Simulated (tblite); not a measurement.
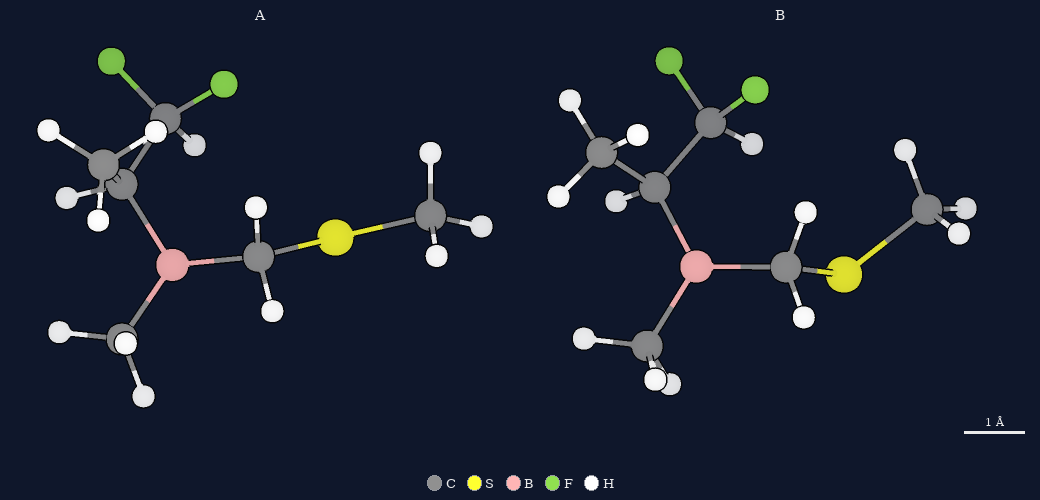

Two geometries of C$_{6}$H$_{13}$BF$_{2}$S, drawn at one scale. One is the start of a relaxation, the other its converged end. A ball-and-stick model, seen from a free direction.

Level of theory: tblite, GFN2-xTB geometry optimisation, gas phase. 

**Which of the two is the end point?**

Structure B is the relaxed one. The atom that moves furthest after the best rigid fit is an H atom (1.18 Å). By element the largest moves are H 1.18 Å, F 0.68 Å, S 0.65 Å, B 0.61 Å, C 0.56 Å. Among the contacts that change: C–S 1.803 → 1.852 Å, C–C 1.505 → 1.542 Å, B–C 1.613 → 1.578 Å, C–F 1.396 → 1.362 Å. Bond angles that change, for instance: C–S–C 110.7° → 99.8°, C–B–C 114.5° → 121.5°, S–C–B 111.5° → 104.7°. Among other motions, groups turn about C–S by about 30°, C–C by about 25°, C–S by about 20°. The energy falls by 25.8 kcal/mol in 166 geometry steps. Cost: 1.3 s on 1 thread of Arm Neoverse V2, on a shared host.
